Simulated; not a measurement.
# Simulated STM of Fe(100)-(3x1)-N, hollow site, part 2 of 4

Aim: Tersoff-Hamann images and vacuum spectra of Fe(100)-(3x1)-N, hollow site.

Plane-wave DFT, PBE-D3(BJ), built-in PAW (the session's first sound run).

So far: The starting structure; Relaxation.

**2. Relaxation (continued)**

Site moment by atom:

```
atom  site moment (μB)
 Fe1              2.98
 Fe2              2.98
 Fe3              2.96
 Fe4              2.46
 Fe5              2.43
 Fe6              2.43
 Fe7              2.43
 Fe8              2.43
 Fe9              2.57
Fe10              1.70
Fe11              2.43
Fe12              2.43
Fe13              2.22
Fe14              2.22
Fe15              2.94
 N16             -0.06
```

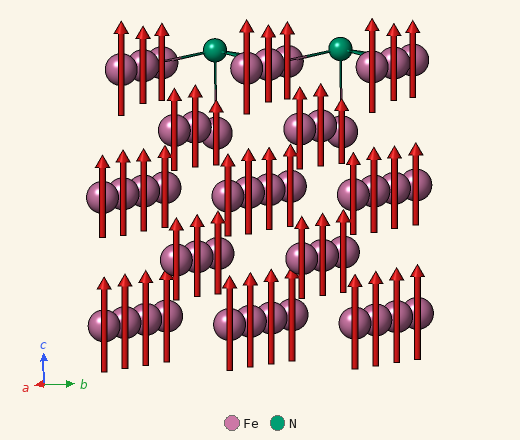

Site moment as arrows, the longest 2.98 μB. Up and down stand for the sign. Arrows give size and sign along the axis of quantisation, drawn up and down the page. 1×2×1 cells are drawn. Some periodic images of atoms are drawn too.

The relaxation took 18 steps and lowered the energy by 0.51 eV; the largest force on the free atoms ends at 0.014 eV/Å.

The work function of the upper face is 4.08 eV.

**3. Images and spectra**

This step: plane-wave DFT, PBE-D3(BJ), built-in PAW; Tersoff-Hamann images.

In the Tersoff-Hamann model the current follows the density of the states between the Fermi level and the bias, at the tip's place. That density is a faint tail, so the mesh is dense, empty bands are added and converged tightly, and narrow windows give the spectrum.

Contents of input.yaml:

```yaml
crystal:
  lattice:
    - [8.61, 0.0, 0.0]
    - [0.0, 2.87, 0.0]
    - [0.0, 0.0, 23.24]
  atoms:
    - { symbol: Fe, position: [1.7e-09, 0.0, 0.3657487091], spin: 2.5 }
    - { symbol: Fe, position: [0.3333333317, 0.0, 0.3657487091], spin: 2.5 }
    - { symbol: Fe, position: [0.6666666667, 0.0, 0.3657487091], spin: 2.5 }
    - { symbol: Fe, position: [0.1666666667, 0.5, 0.4274956971], spin: 2.5 }
    - { symbol: Fe, position: [0.5000000017, 0.5, 0.4274956971], spin: 2.5 }
    - { symbol: Fe, position: [0.8333333317, 0.5, 0.4274956971], spin: 2.5 }
    - { symbol: Fe, position: [-0.0040853075, 0.0, 0.4905012781], spin: 2.5 }
    - { symbol: Fe, position: [0.3374186408, 0.0, 0.4905012781], spin: 2.5 }
    - { symbol: Fe, position: [0.6666666667, 0.0, 0.4908933112], spin: 2.5 }
    - { symbol: Fe, position: [0.1666666667, 0.5, 0.5443807609], spin: 2.5 }
    - { symbol: Fe, position: [0.4989654716, 0.5, 0.553394527], spin: 2.5 }
    - { symbol: Fe, position: [0.8343678618, 0.5, 0.553394527], spin: 2.5 }
    - { symbol: Fe, position: [0.015490984, 0.0, 0.612013303], spin: 2.5 }
    - { symbol: Fe, position: [0.3178423494, 0.0, 0.612013303], spin: 2.5 }
    - { symbol: Fe, position: [0.6666666667, 0.0, 0.6115390385], spin: 2.5 }
    - { symbol: "N", position: [0.1666666667, 0.5, 0.6248981204] }
magnetization:
  spin_polarized: true
kpoints:
  mp_grid: { grid: [8, 20, 1] }
hamiltonian:
  xc: pbe
  dispersion: d3bj
scf:
  occupations: { method: fermi_dirac, width: 0.05 }
  convergence: { dr2_threshold: 1.0e-09 }
  n_extra_bands: 31
efield:
  axis: 3
  dipole_correction: true
  ramp_position: 0.97
  ramp_width: 0.06
output:
  band_densities:
    - { e_range: [-0.3, 0] }
    - { e_range: [-1.0, 0] }
    - { e_range: [-2.0, 0] }
    - { e_range: [0, 0.3] }
    - { e_range: [0, 1.0] }
    - { e_range: [0, 2.0] }
    - { e_range: [-2.0, -1.8] }
    - { e_range: [-1.8, -1.6] }
    - { e_range: [-1.6, -1.4] }
    - { e_range: [-1.4, -1.2] }
    - { e_range: [-1.2, -1.0] }
    - { e_range: [-1.0, -0.8] }
    - { e_range: [-0.8, -0.6] }
    - { e_range: [-0.6, -0.4] }
    - { e_range: [-0.4, -0.2] }
    - { e_range: [-0.2, 0.0] }
    - { e_range: [0.0, 0.2] }
    - { e_range: [0.2, 0.4] }
    - { e_range: [0.4, 0.6] }
    - { e_range: [0.6, 0.8] }
    - { e_range: [0.8, 1.0] }
    - { e_range: [1.0, 1.2] }
    - { e_range: [1.2, 1.4] }
    - { e_range: [1.4, 1.6] }
    - { e_range: [1.6, 1.8] }
    - { e_range: [1.8, 2.0] }
  band_residual_tolerance: 0.0001
  dos: { projected: true, e_range: [-5, 4] }
  write_potential: true
  write_density: true
  volumetric_format: npy
```

Started as:

```console
> dft run input.yaml --threads 8 --pin off --max-ram 12288MiB --backend cpu --events-out ev --progress --plain --runs-dir out
```

Numbers of over 12 decimals in the logs are rounded to 6 here.

The log of the run:

```text
Warning: the band count 154 (scf.n_extra_bands) hosts the net moment |M| = 37.5000 μB (N_el = 245) but caps the reachable moment at 2·n_bands − N_el = 63.0000 μB, below the 170 bands that the automatic rule leaves for it — a moment growing past the seed, or the majority channel's smearing tail, pins there with fewer empty majority states than that count leaves; raise or omit scf.n_extra_bands unless the cap is intended
[...]
Crystal: 16 atoms, lattice volume = 574.277 Å³
Basis set: ecut = 420 eV, 11221 PW (Γ)
Bands: 154, of which v1, the nominal top of the filled ones, is band 123 counted from 1 (122 counted from 0)
Symmetry: 4 space group operations
k-points: 55 of 160
[...]
Starting moments: Σ|m| = 37.5 μB on 15 of 16 sites
[...]
SCF iter   1: F=—  HF=-67588.189526 eV  |F-HF|=—  |Δ(HF+E_count)|=         —  Δρ=5.74e-2 (↑3.56e-2 ↓5.74e-2)  dr2=4.29e1  dr2_m=8.40e0  M=38.833 μB ∫|m|=39.242 μB  β_m=1.00  ethr=3.10e-3  p=-0.000 e·Å  D=-3.69e-6 V/Å  ΔV_dip=0.00 eV  dr2_dipole=7.80e-1  V_vac-E_F(+/−)=7.22/7.22 eV  ⟨swp⟩=8.1  Hψ=83401  notcnv=0  defer=27
[...]
SCF iter  18: F=-67588.995521 eV  HF=-67588.995521 eV  |F-HF|=4.51e-10  |Δ(HF+E_count)|=  2.62e-10  Δρ=9.56e-8 (↑7.47e-8 ↓9.56e-8)  dr2=1.33e-10  dr2_m=1.31e-11  M=38.583 μB ∫|m|=40.428 μB  ethr=1.00e-12  p=-0.027 e·Å  D=-8.61e-3 V/Å  ΔV_dip=0.20 eV  dr2_dipole=1.95e-11  V_vac-E_F(+/−)=4.07/3.87 eV  ⟨swp⟩=12.3  Hψ=68658  notcnv=0
[...]
SCF 1 converged in 18 iterations: F = -67588.995521 eV  dr2 = 1.33e-10
[...]
NSCF: frozen V_eff on 55 k-points
efield: sawtooth ramp at fractional position 0.9700 (kept from the solve that this one continues, or follows in the run), width 0.0600; the density the first Hamiltonian is built on has a dipole p = -0.027 e·Å; the dipole correction subtracts the counter field D = -8.61e-3 V/Å, which shifts the + side's vacuum level by +0.20 eV against the − side's; the planar-averaged density in the ramp window peaks in size at 2.2e-5 e/Å³
SCF converged after 18 iterations
Magnetization: 38.5828 μB (141.7914 up, 103.2086 down)
Absolute magnetization: 40.4295 μB (∫|ρ↑−ρ↓|, with the PAW one-centre terms)
[...]
Per-site moments (μB) at R_I (Å): [(2.990924, 1.025266), (2.990924, 1.025266), (2.978991, 1.025266), (2.471174, 1.025266), (2.455083, 1.024028), (2.455083, 1.024028), (2.481297, 0.992450), (2.481297, 0.992450), (2.592632, 1.031574), (1.741733, 0.771880), (2.447387, 1.007889), (2.447387, 1.007889), (2.223596, 0.808659), (2.223596, 0.808659), (2.958370, 1.007889), (-0.065601, 0.771880)]
Free energy (F): -67588.995521 eV
[...]
Internal energy: -67588.869734 eV  (E = F + TS)
E sigma→0 (E₀):  -67588.932628 eV
Entropy (-TS):   -0.125787 eV (-7.862 meV/atom)
Fermi energy:    3.045717 eV
Dipole field:    D = -0.008616 V/Å  (p = -0.027346 e·Å, saw-weighted, corrected)
Work function:   Φ+ = 4.0720 eV   Φ− = 3.8717 eV
[...]
--- Band table (eV; the first three rows and the last of 110) ---
  k-point 0 ↑: bands = [... 119 lower, 1.5167, 1.5521, 1.5766, 1.5793, 1.5841, 1.6146, 1.6432, 1.6555, ... 27 higher]
  k-point 1 ↑: bands = [... 119 lower, 1.5354, 1.5478, 1.5527, 1.5670, 1.6172, 1.6548, 1.6680, 1.6844, ... 27 higher]
  k-point 2 ↑: bands = [... 119 lower, 1.5246, 1.5547, 1.5993, 1.6081, 1.6111, 1.6758, 1.6899, 1.6951, ... 27 higher]
  k-point 54 ↓: bands = [... 119 lower, 4.4730, 4.4855, 4.4908, 4.4973, 4.5660, 4.6589, 4.6935, 4.6984, ... 27 higher]
--- Band densities, each state counted as filled ---
  window                                       electrons  max residual (eV)  cut levels
  e_range: [-0.3, 0]                 2.031250 + 2.643750             6.2e-6           0
  e_range: [-1, 0]                 10.118750 + 10.912500             6.2e-6           0
  e_range: [-2, 0]                 33.106250 + 25.493750             6.2e-6           0
  e_range: [0, 0.3]                  1.131250 + 3.775000             5.7e-6           0
  e_range: [0, 1]                   3.331250 + 12.518750             5.8e-6           0
  e_range: [0, 2]                   6.375000 + 34.693750             7.6e-6           0
  e_range: [-2, -1.8]                3.612500 + 1.768750             2.3e-6           0
  e_range: [-1.8, -1.6]              3.593750 + 2.162500             2.3e-6           0
  e_range: [-1.6, -1.4]              4.956250 + 3.156250             2.4e-6           0
  e_range: [-1.4, -1.2]              5.075000 + 3.700000             2.3e-6           0
  e_range: [-1.2, -1]                5.750000 + 3.793750             2.3e-6           0
  e_range: [-1, -0.8]                2.925000 + 3.006250             2.3e-6           0
  e_range: [-0.8, -0.6]              2.306250 + 2.275000             2.2e-6           0
  e_range: [-0.6, -0.4]              1.925000 + 2.100000             5.4e-6           0
  e_range: [-0.4, -0.2]              1.768750 + 1.543750             6.2e-6           0
  e_range: [-0.2, 0]                 1.193750 + 1.987500             6.2e-6           0
  e_range: [0, 0.2]                  0.793750 + 2.312500             5.7e-6           0
  e_range: [0.2, 0.4]                0.681250 + 2.918750             5.0e-6           0
  e_range: [0.4, 0.6]                0.625000 + 2.481250             4.4e-6           0
  e_range: [0.6, 0.8]                0.618750 + 2.112500             4.9e-6           0
  e_range: [0.8, 1]                  0.612500 + 2.693750             5.8e-6           0
  e_range: [1, 1.2]                  0.581250 + 3.825000             5.1e-6           0
  e_range: [1.2, 1.4]                0.581250 + 4.637500             5.8e-6           0
  e_range: [1.4, 1.6]                0.575000 + 4.468750             5.0e-6           0
  e_range: [1.6, 1.8]                0.793750 + 4.506250             7.6e-6           0
  e_range: [1.8, 2]                  0.512500 + 4.737500             6.4e-6           0
```

Wall time 12 min (8 threads of Arm Neoverse V2, shared host); peak memory 11 GiB; 1.5 h of CPU time.

This step gave:

```
energy at zero smearing        : -67588.9326 eV
total moment                   : 38.58 μB
work function, upper face      : 4.072 eV
work function, lower face      : 3.872 eV
dipole along the normal        : -0.02735 e·Å
decay constant at -0.3 V       : 1.065 Å⁻¹
decay constant at -1 V         : 1.112 Å⁻¹
decay constant at -2 V         : 1.174 Å⁻¹
decay constant at +0.3 V       : 1.072 Å⁻¹
decay constant at +1 V         : 1.005 Å⁻¹
decay constant at +2 V         : 0.9561 Å⁻¹
step between the vacuum levels : 0.2002 eV
```

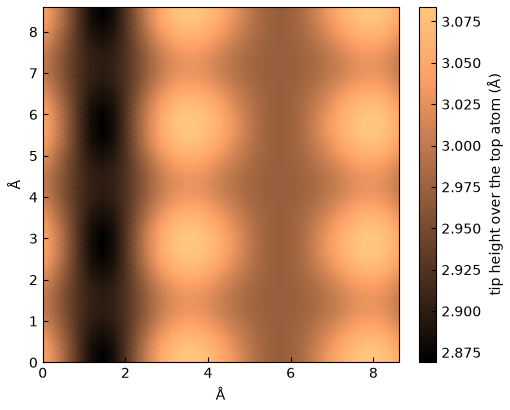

Tip height over the top atom over a1 and a2. Constant current at the density 5.584e-05 e/Å^3, sample bias +0.3 V, tip polarisation 0.4 along the up spin. The cell is repeated, with its origin at the lower left corner.

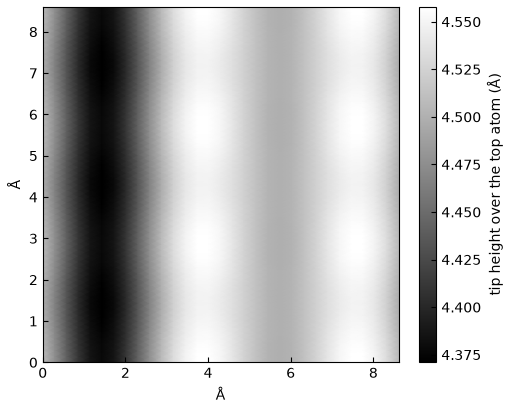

Tip height over the top atom over a1 and a2. Constant current at the density 2.560e-06 e/Å^3, sample bias +0.3 V. The cell is repeated, with its origin at the lower left corner.

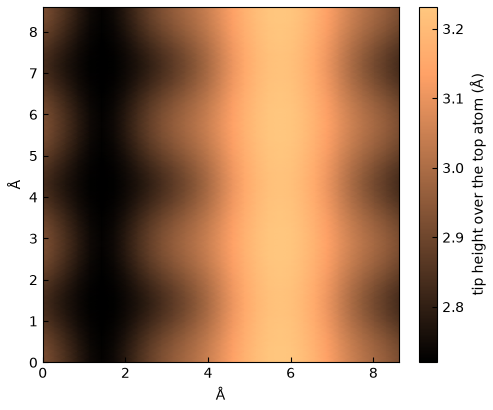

Tip height over the top atom over a1 and a2. Constant current at the density 3.346e-04 e/Å^3, sample bias +1 V, tip polarisation 0.4 along the up spin. The cell is repeated, with its origin at the lower left corner.

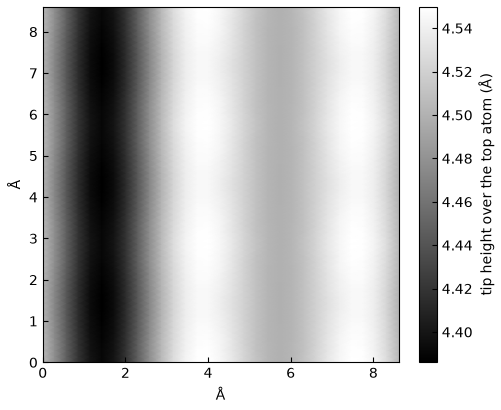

Tip height over the top atom over a1 and a2. Constant current at the density 4.074e-06 e/Å^3, sample bias -1 V. The cell is repeated, with its origin at the lower left corner.

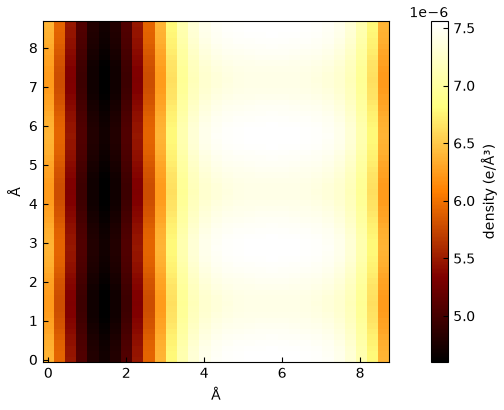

Density over a1 and a2. Constant height 4.5 Å over the top atom, sample bias -2 V, tip polarisation 0.4 along the up spin. The cell is repeated, with its origin at the lower left corner.

Table of local density of states 4 A over the top atom by energy, zero at the Fermi level; values in e/(Å³ eV):

```
energy (eV)  mean over the cell  over N (atom 16)  over Fe (atom 13)
      -1.90              6.3e-6            6.8e-6             7.7e-6
      -1.70              1.1e-5            3.4e-6             8.0e-6
      -1.50              8.7e-6            2.8e-6             7.0e-6
      -1.30              5.9e-6            3.7e-6             6.2e-6
      -1.10              7.9e-6            4.0e-6             7.5e-6
      -0.90              9.7e-6            4.8e-6             8.8e-6
      -0.70              7.3e-6            5.8e-6             7.7e-6
      -0.50              5.4e-6            4.2e-6             5.9e-6
      -0.30              1.6e-5            8.5e-6             1.4e-5
      -0.10              2.4e-5            2.3e-5             2.7e-5
       0.10              2.4e-5            1.8e-5             2.5e-5
       0.30              5.1e-5            4.7e-5             5.5e-5
       0.50              3.7e-5            3.9e-5             4.2e-5
       0.70              6.6e-5            2.4e-5             4.3e-5
       0.90              8.6e-5            1.8e-5             5.6e-5
       1.10              8.3e-5            2.5e-5             5.0e-5
       1.30              7.0e-5            3.9e-5             5.4e-5
       1.50              5.2e-5            3.9e-5             5.1e-5
       1.70              7.4e-5            4.2e-5             6.7e-5
       1.90              6.4e-5            3.1e-5             5.4e-5
```

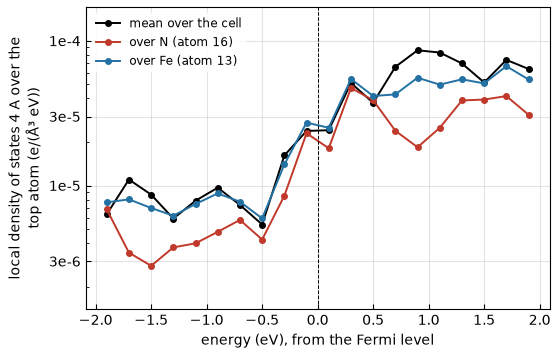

Local density of states 4 A over the top atom, plotted against energy.

Spin polarisation of the vacuum states at 4 A against energy, zero at the Fermi level:

```
energy (eV)  mean over the cell  over N (atom 16)  over Fe (atom 13)
      -1.90               0.727             0.875              0.817
      -1.70               0.685             0.559              0.643
      -1.50               0.669             0.476              0.633
      -1.30              0.0139            0.0691            0.00970
      -1.10               0.111             0.276              0.102
      -0.90               0.221             0.403              0.217
      -0.70               0.359             0.741              0.514
      -0.50               0.135             0.340              0.239
      -0.30             -0.0734            0.0202            -0.0253
      -0.10              -0.305            -0.382             -0.280
       0.10              -0.238            0.0313             -0.177
       0.30              -0.706            -0.719             -0.712
       0.50              -0.402            -0.602             -0.548
       0.70              0.0455            -0.445             -0.259
       0.90              -0.327           -0.0828             -0.441
       1.10              -0.366             0.256             -0.155
       1.30               0.101             0.439              0.215
       1.50               0.169             0.547              0.228
       1.70               0.591             0.698              0.579
       1.90              0.0120            0.0173             0.0585
```

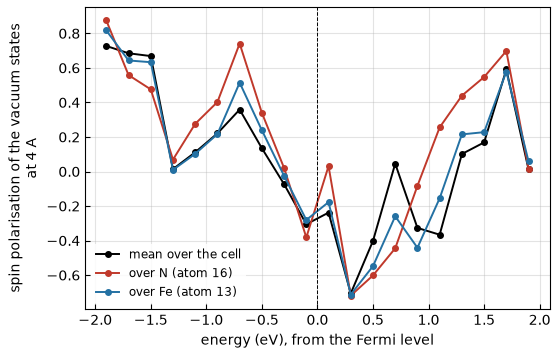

Spin polarisation of the vacuum states at 4 A, plotted against energy.

States from 0 to 1 eV. Planar mean of the window's density against height over the top atom:

```
height over the top atom (Å)  planar mean of the window's density (e/Å³)
                        1.50                                     0.00646
                        1.75                                     0.00407
                        2.00                                     0.00256
                        2.25                                     0.00161
                        2.50                                     0.00100
                        2.75                                      6.2e-4
                        3.00                                      3.8e-4
                        3.25                                      2.4e-4
                        3.50                                      1.4e-4
                        3.75                                      8.7e-5
                        4.00                                      5.3e-5
                        4.25                                      3.2e-5
                        4.50                                      1.9e-5
                        4.75                                      1.2e-5
                        5.00                                      6.9e-6
                        5.25                                      4.2e-6
                        5.50                                      2.5e-6
                        5.75                                      1.5e-6
                        6.00                                      8.9e-7
                        6.25                                      5.3e-7
                        6.50                                      3.2e-7
                        6.75                                      1.9e-7
                        7.00                                      1.1e-7
```

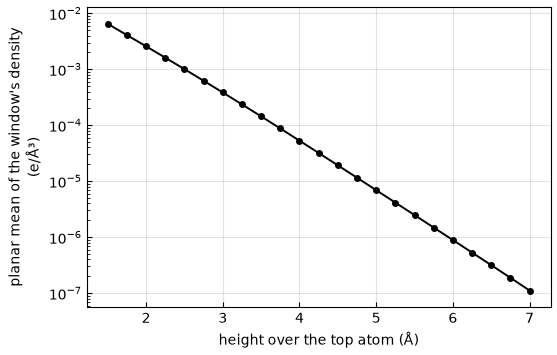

Planar mean of the window's density, plotted against height over the top atom.

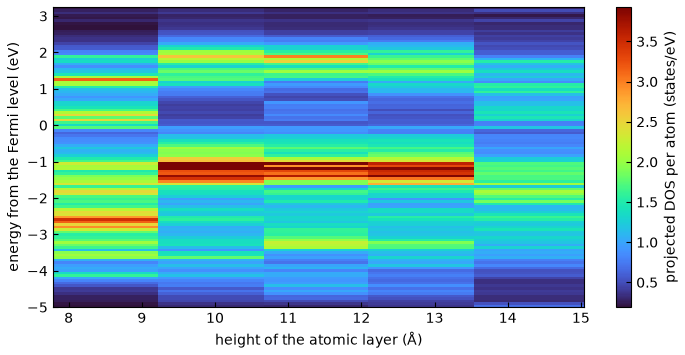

Projected DOS per atom over height of the atomic layer and energy from the Fermi level. Layers: Fe3 Fe3 Fe3 Fe3 Fe3N from below.

Site moment by atom:

```
atom  site moment (μB)
 Fe1              2.99
 Fe2              2.99
 Fe3              2.98
 Fe4              2.47
 Fe5              2.46
 Fe6              2.46
 Fe7              2.48
 Fe8              2.48
 Fe9              2.59
Fe10              1.74
Fe11              2.45
Fe12              2.45
Fe13              2.22
Fe14              2.22
Fe15              2.96
 N16             -0.07
```

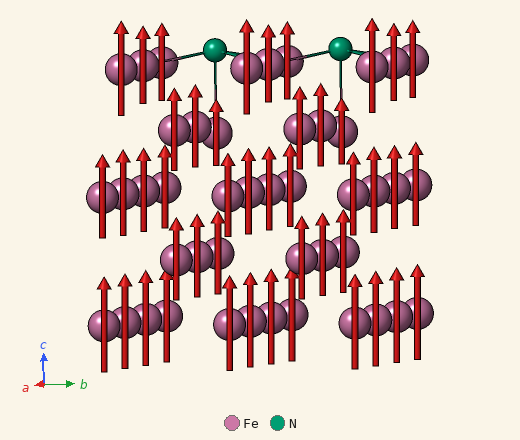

Site moment as arrows, the longest 2.99 μB. Up and down stand for the sign. Arrows give size and sign along the axis of quantisation, drawn up and down the page. 1×2×1 cells are drawn. Some periodic images of atoms are drawn too.

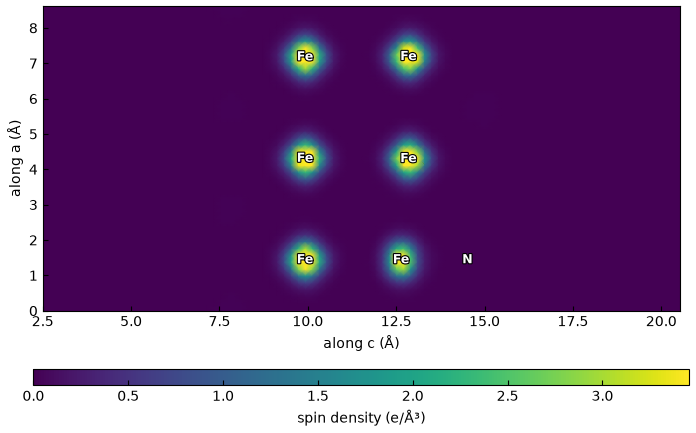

Spin density in the ca plane at fractional y = 0.500, with atoms of Fe and N within 0.2 Å of it. The far vacuum is left out of the map.

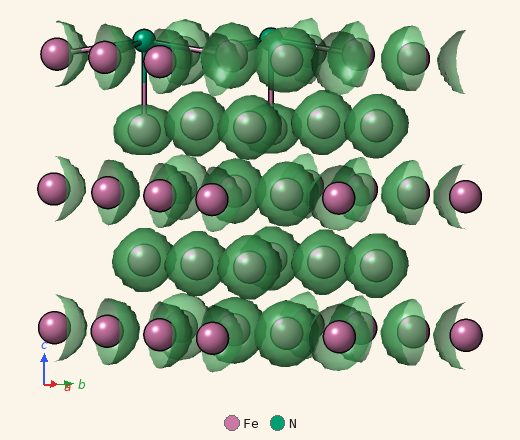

Surface of spin density = 0.61 e/Å³, which holds about 70 % of the integral of its size. 1×2×1 cells are drawn.

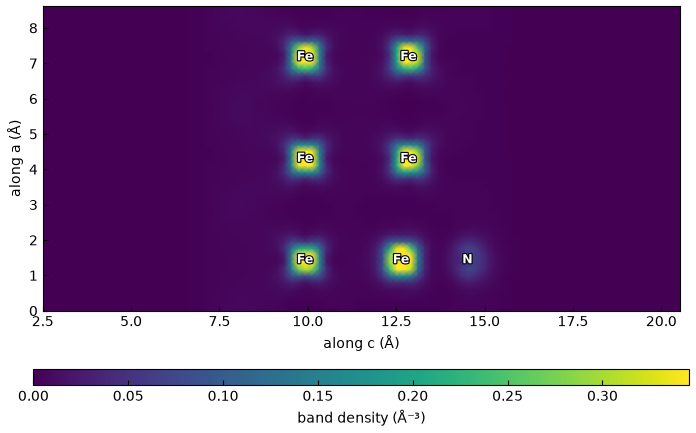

Band density in the ca plane at fractional y = 0.500, with atoms of Fe and N within 0.2 Å of it. The far vacuum is left out of the map.

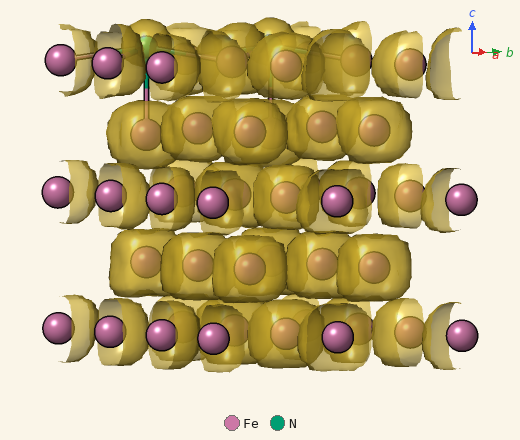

Surface of band density = 0.026 Å⁻³, which holds about 70 % of the integral of its size. 1×2×1 cells are drawn.

(Continued in part 3 of 4.)

[Logs are printed without paths, hosts, clocks, repeated set-up lines and the standing remarks that a program may print on its own settings, such as how far it seeks lower states.]

[Hosts, paths, dates, database ids (printed as entryN), source tags and the programs' standing remarks are cut or masked in the printed files.]
